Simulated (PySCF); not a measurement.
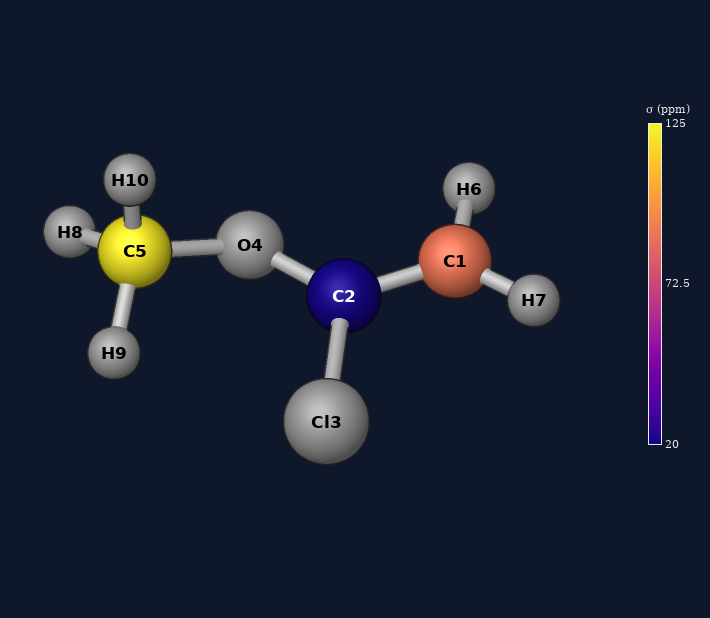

Atoms are coloured by their isotropic NMR shieldings (C only, the others grey). Geometry: a frame of a GFN2-xTB molecular-dynamics simulation, not a minimum. Properties computed with GIAO PBE0/pcSseg-1 NMR shielding, non-relativistic, gas phase (PySCF 2.14.0).

Give the isotropic NMR shieldings of the C atoms atom by atom.

| atom | σ (ppm) |
| --- | --- |
| C1 | 88.9 |
| C2 | 21.4 |
| C5 | 121.0 |

Run time: the PBE0/pcSseg-1 NMR shielding run behind this (10 atoms in its input) took 20 s (wall time) on one thread (processor not recorded).
